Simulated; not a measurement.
C$_{2}$H$_{7}$FO$_{2}$Si$_{2}$

Input

```
crystal:
  periodic: [false, false, false]
  atoms:
    - {symbol: C, position_ang: [2.232125, -0.437665, 3.261263]}
    - {symbol: C, position_ang: [2.984260, -0.864634, 1.964857]}
    - {symbol: F, position_ang: [2.413234, 1.296925, 0.123476]}
    - {symbol: O, position_ang: [-0.468235, 0.852010, 3.618729]}
    - {symbol: O, position_ang: [0.444997, -0.172606, 1.205246]}
    - {symbol: Si, position_ang: [0.368227, -0.374249, 2.881262]}
    - {symbol: Si, position_ang: [1.962153, -0.218820, 0.518132]}
    - {symbol: H, position_ang: [-0.216227, 1.762329, 3.422713]}
    - {symbol: H, position_ang: [-0.392704, -1.597545, 3.222631]}
    - {symbol: H, position_ang: [2.540722, 0.581695, 3.556308]}
    - {symbol: H, position_ang: [2.476617, -1.087849, 4.117464]}
    - {symbol: H, position_ang: [4.032994, -0.525529, 1.953258]}
    - {symbol: H, position_ang: [3.014511, -1.966768, 1.886505]}
    - {symbol: H, position_ang: [1.961461, -0.995413, -0.741049]}
basis:
  gaussian:
    orbitals: def2-SVPD
hamiltonian:
  xc: pbe0
output:
  forces: true
  orbitals: {seedname: orbitals}
```

Launched as:

```sh
dft run input.yaml --threads 4 --pin off --max-ram 7830MiB --events-out events.jsonl --progress --plain --runs-dir runs
```

Geometry: B3LYP/def2-SVP.

Computed with an electronic-structure code, isolated molecule in a Gaussian basis; Kohn-Sham density functional theory, functional PBE0.

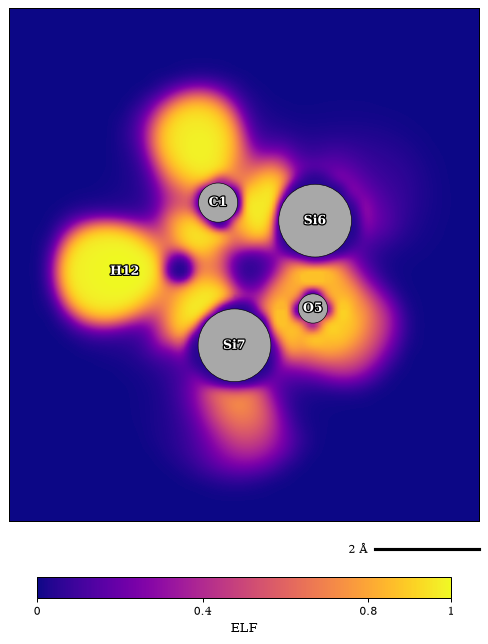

Figure 1. ELF on the plane of atoms Si6, O5 and Si7. Grey discs cover the atomic cores.

Q: Read the bonding off the picture.

A:
- The section cuts through C, O, Si and H sites.
- Si–O (1.67 Å): the ELF peaks at about 0.85 between the atoms: a shared but strongly polarised pair.
- C–Si (1.90 Å): the ELF peaks at about 0.95 between the atoms, as expected for localised, covalent bonding.
- The ELF also peaks beside O5, away from the bonds: lone-pair regions.

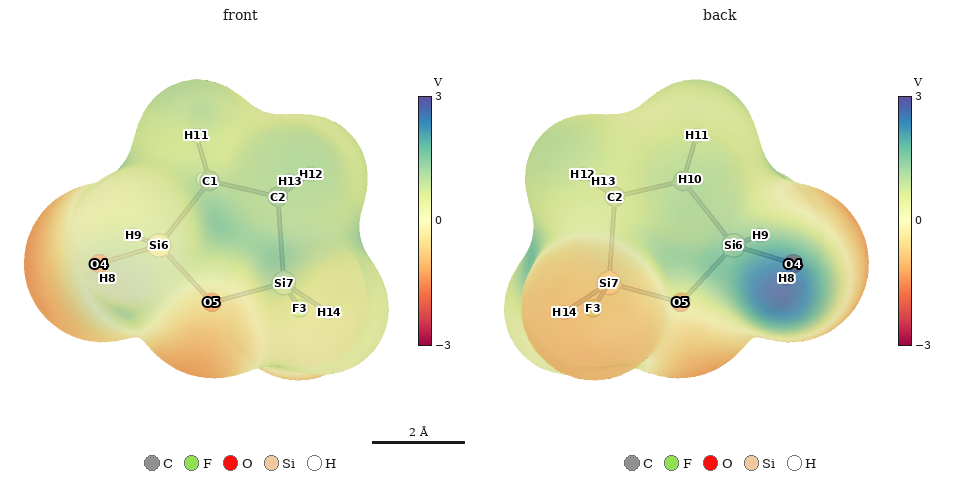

Figure 2. The molecular electrostatic potential painted on the density surface at 0.002 e/bohr³, seen from the front and from behind; the colour scale runs from red (negative) to blue (positive).

Q: Describe the electrostatic potential map.

A: The most negative region (about −1.3 V, or −30 kcal/mol for a unit charge) lies over O4, the most positive (about +2.6 V, or +60 kcal/mol for a unit charge) over H8. O4 is a likely acceptor of a hydrogen bond.

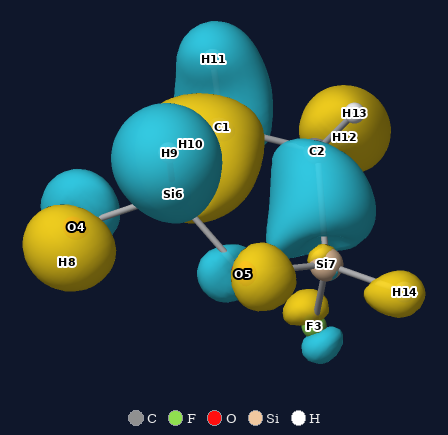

Figure 3. The HOMO at ±0.1 Å⁻³ᐟ² (yellow and cyan are the two phases), seen at a tilt.

Q: Where does this orbital lie, and at what energy?

A: Its weight (Hirshfeld) is mainly on C1 (about 25 %), Si6 (about 15 %), O4 (about 15 %), C2 (about 10 %), H9 (about 10 %) and Si7 (about 5 %). Its energy is −8.37 eV.

Run time: the run behind this (14 atoms in its input) took 5.4 s of wall time on 4 threads of Arm Neoverse V2. The host was shared, so the time is rough. The program was a development build.
